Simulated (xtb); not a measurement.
# Run report: C₂H₃BZn, geometry relaxation (part 1 of 5)

System: C₂H₃BZn, SMILES C#C[BH][ZnH].
Method: GFN1-xTB (xtb 6.7.1).

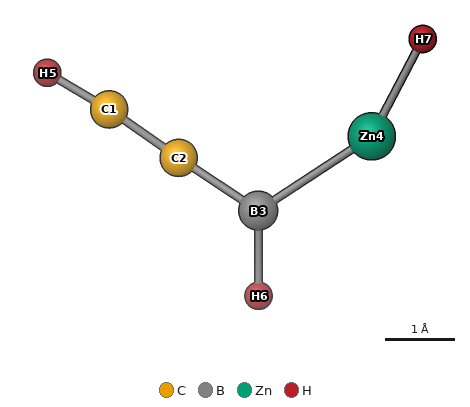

Fig. 1: The input geometry (ball-and-stick view, seen on its broad side; atoms are numbered from 1 in the order of the input). Sticks mark near contacts.

Input (geom.xyz)
```
7

C     -1.87025     0.09104    -0.27106
C     -0.77350    -0.08707     0.26621
B      0.48733    -0.10153     0.86478
Zn     1.98126     0.18785    -0.41203
H     -2.83645     0.17679    -0.66374
H      0.64833    -0.56458     2.04247
H      2.52690     0.55730    -1.88465
```

Machine: 1 thread of Intel Xeon @ 2.50GHz (Skylake/Cascade Lake), 189 GiB of memory available, shared host.

Run as:
```bash
xtb geom.xyz --gfn1 -o tight | tee run.log
```

What the program printed
```
* xtb version 6.7.1
   ID    Z sym.   atoms
    1    6 C      1, 2
    2    5 B      3
    3   30 Zn     4
    4    1 H      5-7

           -------------------------------------------------
          |                Calculation Setup                |
           -------------------------------------------------

          program call               : xtb geom.xyz --gfn1 -o tight
          coordinate file            : geom.xyz
          omp threads                :                     1

########################################################################
[WARNING] Please study the warnings concerning your input carefully
-1- prog_main_parseArguments: The use of '--gfn1' is discouraged, please use '--gfn 1' next time
########################################################################

           -------------------------------------------------
          |                 G F N 1 - x T B                 |
           -------------------------------------------------

      * Hamiltonian:
        H0-scaling (s, p, d)           1.850000    2.250000    2.000000
        zeta-weighting                 0.000000
      * Dispersion:
        s8                             2.400000
        a1                             0.630000
        a2                             5.000000
        s9                             0.000000
      * Repulsion:
        kExp                           1.500000
        rExp                           1.000000
      * Coulomb:
        alpha                          2.000000
        third order                    atomic
        anisotropic                    false
      * Halogen bond correction:
        rad-scale                      1.300000
        damping                        0.440000

          ...................................................
          :                      SETUP                      :
          :.................................................:
          :  # basis functions                  22          :
          :  # atomic orbitals                  22          :
          :  # shells                           14          :
          :  # electrons                        16          :
          :  # halogen bonds                     0          :
          :  max. iterations                   250          :
          :  Hamiltonian                  GFN1-xTB          :
          :  restarted?                      false          :
          :  GBSA solvation                  false          :
          :  PC potential                    false          :
          :  electronic temp.          300.0000000     K    :
          :  accuracy                    1.0000000          :
          :  -> integral cutoff          0.2500000E+02      :
          :  -> integral neglect         0.1000000E-07      :
          :  -> SCF convergence          0.1000000E-05 Eh   :
          :  -> wf. convergence          0.2000000E-04 e    :
          :  Broyden damping             0.4000000          :
          :  net charge                          0          :
          :  unpaired electrons                  0          :
          ...................................................

 iter      E             dE          RMSdq      gap      omega  full diag
   1     -8.0173616 -0.801736E+01  0.904E+00    2.18       0.0  T
   2     -8.0962025 -0.788409E-01  0.549E+00    1.55       1.0  T
   3     -8.0968472 -0.644664E-03  0.116E+00    1.45       1.0  T
   4     -8.0973302 -0.483031E-03  0.169E-01    1.48       1.0  T
   5     -8.0973645 -0.343076E-04  0.677E-02    1.49       1.0  T
   6     -8.0973897 -0.252049E-04  0.881E-03    1.49       4.3  T
   7     -8.0973900 -0.238011E-06  0.105E-03    1.49      36.0  T
   8     -8.0973900 -0.217117E-08  0.117E-04    1.49     322.8  T
   9     -8.0973900 -0.225278E-10  0.402E-05    1.49     940.6  T

   *** convergence criteria satisfied after 9 iterations ***

         #    Occupation            Energy/Eh            Energy/eV
      -------------------------------------------------------------
         1        2.0000           -0.6319711             -17.1968
         2        2.0000           -0.5922508             -16.1160
         3        2.0000           -0.5536105             -15.0645
         4        2.0000           -0.4888744             -13.3029
         5        2.0000           -0.4741373             -12.9019
         6        2.0000           -0.4704913             -12.8027
         7        2.0000           -0.4536532             -12.3445
         8        2.0000           -0.3768530             -10.2547 (HOMO)
         9                         -0.3220181              -8.7626 (LUMO)
        10                         -0.2251828              -6.1275
        11                         -0.1749872              -4.7616
        12                         -0.1523762              -4.1464
        13                         -0.0996343              -2.7112
       ...                                ...                  ...
        22                          1.3111774              35.6790
      -------------------------------------------------------------
                  HL-Gap            0.0548348 Eh            1.4921 eV
             Fermi-level           -0.3494356 Eh           -9.5086 eV

 SCC (total)                   0 d,  0 h,  0 min,  0.009 sec
 SCC setup                      ...        0 min,  0.000 sec (  1.466%)
 Dispersion                     ...        0 min,  0.000 sec (  0.617%)
 classical contributions        ...        0 min,  0.000 sec (  0.261%)
 integral evaluation            ...        0 min,  0.002 sec ( 24.408%)
 iterations                     ...        0 min,  0.003 sec ( 29.325%)
 molecular gradient             ...        0 min,  0.004 sec ( 40.858%)
 printout                       ...        0 min,  0.000 sec (  2.788%)

         :::::::::::::::::::::::::::::::::::::::::::::::::::::
         ::                     SUMMARY                     ::
         :::::::::::::::::::::::::::::::::::::::::::::::::::::
         :: total energy              -7.922362147291 Eh    ::
         :: gradient norm              0.133865677648 Eh/a0 ::
         :: HOMO-LUMO gap              1.492132033560 eV    ::
         ::.................................................::
         :: SCC energy                -8.097389956407 Eh    ::
         :: -> electrostatic           0.005562960216 Eh    ::
         :: repulsion energy           0.176943218741 Eh    ::
         :: dispersion energy         -0.001915409625 Eh    ::
         :: halogen bond corr.         0.000000000000 Eh    ::
         :: add. restraining           0.000000000000 Eh    ::
         :: total charge               0.000000000000 e     ::
         :::::::::::::::::::::::::::::::::::::::::::::::::::::

      -----------------------------------------------------------
     |                   =====================                   |
     |                        A N C O P T                        |
     |                   =====================                   |
     |               Approximate Normal Coordinate               |
     |                Rational Function Optimizer                |
      -----------------------------------------------------------
      -----------------------------------------------------------
     |                   =====================                   |
     |                        A N C O P T                        |
     |                   =====================                   |
     |               Approximate Normal Coordinate               |
     |                Rational Function Optimizer                |
      -----------------------------------------------------------

          ...................................................
          :                      SETUP                      :
          :.................................................:
          :   optimization level             tight          :
          :   max. optcycles                   200          :
          :   ANC micro-cycles                  20          :
          :   degrees of freedom                15          :
          :.................................................:
          :   RF solver                   davidson          :
          :   write xtbopt.log                true          :
          :   linear?                        false          :
          :   energy convergence         0.1000000E-05 Eh   :
          :   grad. convergence          0.8000000E-03 Eh/α :
          :   maxmium RF displ.          1.0000000          :
          :   Hlow (freq-cutoff)         0.1000000E-01      :
          :   Hmax (freq-cutoff)         5.0000000          :
          :   S6 in model hess.         20.0000000          :
          ...................................................

generating ANC from exact Hessian ...
Using Lindh-Hessian (1995)
 Shifting diagonal of input Hessian by    1.0275388033591818E-002
 Lowest  eigenvalues of input Hessian
    0.010000    0.000000    0.000000    0.000000    0.000000    0.000000
    0.000000    0.010809    0.011088    0.012535    0.015266    0.034416
    0.060129    0.138400    0.221631    0.303621    0.480137    0.595506
 Highest eigenvalues
    0.303621    0.480137    0.595506    0.694456    1.116865    2.440398

........................................................................
.............................. CYCLE    1 ..............................
........................................................................

 iter      E             dE          RMSdq      gap      omega  full diag
   1     -8.0973900 -0.809739E+01  0.929E-06    1.49       0.0  T
   2     -8.0973900 -0.888178E-13  0.427E-06    1.49    8853.5  T
   3     -8.0973900  0.000000E+00  0.188E-06    1.49   20123.6  T
     SCC iter.                  ...        0 min,  0.001 sec
     gradient                   ...        0 min,  0.004 sec
 * total energy  :    -7.9223621 Eh     change       -0.2042810E-12 Eh
   gradient norm :     0.1338425 Eh/α   predicted     0.0000000E+00 (-100.00%)
   displ. norm   :     0.4092334 α      lambda       -0.2094619E-01
   maximum displ.:     0.2334448 α      in ANC's #4, #7, #5, ...

........................................................................
.............................. CYCLE    2 ..............................
........................................................................

 iter      E             dE          RMSdq      gap      omega  full diag
   1     -8.0978287 -0.809783E+01  0.222E-01    1.79       0.0  T
   2     -8.0979728 -0.144074E-03  0.964E-02    1.83       1.0  T
   3     -8.0979751 -0.229201E-05  0.565E-02    1.84       1.0  T
   4     -8.0979792 -0.406232E-05  0.169E-02    1.84       2.2  T
   5     -8.0979794 -0.202401E-06  0.365E-03    1.84      10.4  T
   6     -8.0979794 -0.231544E-07  0.393E-04    1.84      96.2  T
   7     -8.0979794 -0.244141E-09  0.655E-05    1.84     577.1  T
   8     -8.0979794 -0.112745E-10  0.286E-06    1.84   13217.1  T
     SCC iter.                  ...        0 min,  0.002 sec
     gradient                   ...        0 min,  0.004 sec
 * total energy  :    -7.9354525 Eh     change       -0.1309032E-01 Eh
   gradient norm :     0.0493080 Eh/α   predicted    -0.1222705E-01 (  -6.59%)
   displ. norm   :     0.3213145 α      lambda       -0.5703604E-02
   maximum displ.:     0.1674786 α      in ANC's #6, #4, #3, ...

........................................................................
.............................. CYCLE    3 ..............................
........................................................................

 iter      E             dE          RMSdq      gap      omega  full diag
   1     -8.1042604 -0.810426E+01  0.131E-01    1.94       0.0  T
   2     -8.1043374 -0.769658E-04  0.391E-02    1.97       1.0  T
   3     -8.1043401 -0.276596E-05  0.192E-02    1.97       2.0  T
   4     -8.1043408 -0.714681E-06  0.744E-03    1.97       5.1  T
   5     -8.1043408 -0.654171E-08  0.276E-03    1.97      13.7  T
   6     -8.1043408 -0.962361E-08  0.349E-04    1.97     108.2  T
   7     -8.1043408 -0.131278E-09  0.858E-05    1.97     440.4  T
   8     -8.1043408 -0.127685E-10  0.624E-06    1.97    6059.5  T
     SCC iter.                  ...        0 min,  0.002 sec
     gradient                   ...        0 min,  0.004 sec
 * total energy  :    -7.9375168 Eh     change       -0.2064306E-02 Eh
   gradient norm :     0.0217747 Eh/α   predicted    -0.3146232E-02 (  52.41%)
   displ. norm   :     0.2388606 α      lambda       -0.1558184E-02
   maximum displ.:     0.2167339 α      in ANC's #4, #1, #3, ...

........................................................................
.............................. CYCLE    4 ..............................
........................................................................

 iter      E             dE          RMSdq      gap      omega  full diag
   1     -8.0989933 -0.809899E+01  0.453E-02    1.98       0.0  T
   2     -8.0989955 -0.220982E-05  0.211E-02    1.98       1.8  T
   3     -8.0989955  0.175119E-07  0.123E-02    1.98       3.1  T
   4     -8.0989958 -0.268265E-06  0.332E-03    1.98      11.4  T
   5     -8.0989958 -0.326246E-08  0.188E-04    1.98     201.4  T
   6     -8.0989958 -0.110797E-09  0.123E-05    1.98    3077.4  T
     SCC iter.                  ...        0 min,  0.001 sec
     gradient                   ...        0 min,  0.004 sec
 * total energy  :    -7.9375733 Eh     change       -0.5652396E-04 Eh
   gradient norm :     0.0146492 Eh/α   predicted    -0.8235427E-03 (1356.98%)
   displ. norm   :     0.1974862 α      lambda       -0.1471797E-02
   maximum displ.:     0.1619157 α      in ANC's #3, #4, #5, ...

........................................................................
.............................. CYCLE    5 ..............................
........................................................................

 iter      E             dE          RMSdq      gap      omega  full diag
   1     -8.0950249 -0.809502E+01  0.273E-02    1.98       0.0  T
   2     -8.0950274 -0.252290E-05  0.137E-02    1.99       2.8  T
   3     -8.0950275 -0.875294E-07  0.702E-03    1.99       5.4  T
   4     -8.0950276 -0.951890E-07  0.285E-03    1.99      13.2  T
   5     -8.0950276 -0.248491E-08  0.599E-04    1.99      63.2  T
   6     -8.0950276 -0.533884E-09  0.358E-05    1.99    1056.0  T
   7     -8.0950276 -0.287237E-11  0.409E-06    1.99    9243.1  T
     SCC iter.                  ...        0 min,  0.002 sec
     gradient                   ...        0 min,  0.004 sec
 * total energy  :    -7.9378545 Eh     change       -0.2812099E-03 Eh
   gradient norm :     0.0137343 Eh/α   predicted    -0.7646006E-03 ( 171.90%)
   displ. norm   :     0.1623054 α      lambda       -0.7294617E-03
   maximum displ.:     0.1348388 α      in ANC's #3, #4, #1, ...

........................................................................
.............................. CYCLE    6 ..............................
........................................................................

 iter      E             dE          RMSdq      gap      omega  full diag
   1     -8.0998559 -0.809986E+01  0.266E-02    1.98       0.0  T
   2     -8.0998564 -0.546606E-06  0.142E-02    1.98       2.7  T
   3     -8.0998564 -0.195378E-09  0.800E-03    1.98       4.7  T
   4     -8.0998565 -0.977951E-07  0.121E-03    1.98      31.2  T
   5     -8.0998565 -0.182508E-08  0.693E-05    1.98     545.4  T
   6     -8.0998565 -0.160973E-10  0.152E-05    1.98    2483.4  T
     SCC iter.                  ...        0 min,  0.002 sec
     gradient                   ...        0 min,  0.004 sec
 * total energy  :    -7.9381240 Eh     change       -0.2694661E-03 Eh
   gradient norm :     0.0044082 Eh/α   predicted    -0.3743385E-03 (  38.92%)
   displ. norm   :     0.0631702 α      lambda       -0.1225216E-03
   maximum displ.:     0.0424406 α      in ANC's #2, #4, #5, ...
```

Timing: the xtb run behind this (7 atoms in its input) needed 0.39 s on one thread of Intel Xeon at 2.5 GHz (Skylake/Cascade Lake). The machine was shared with other jobs, which can slow a run.
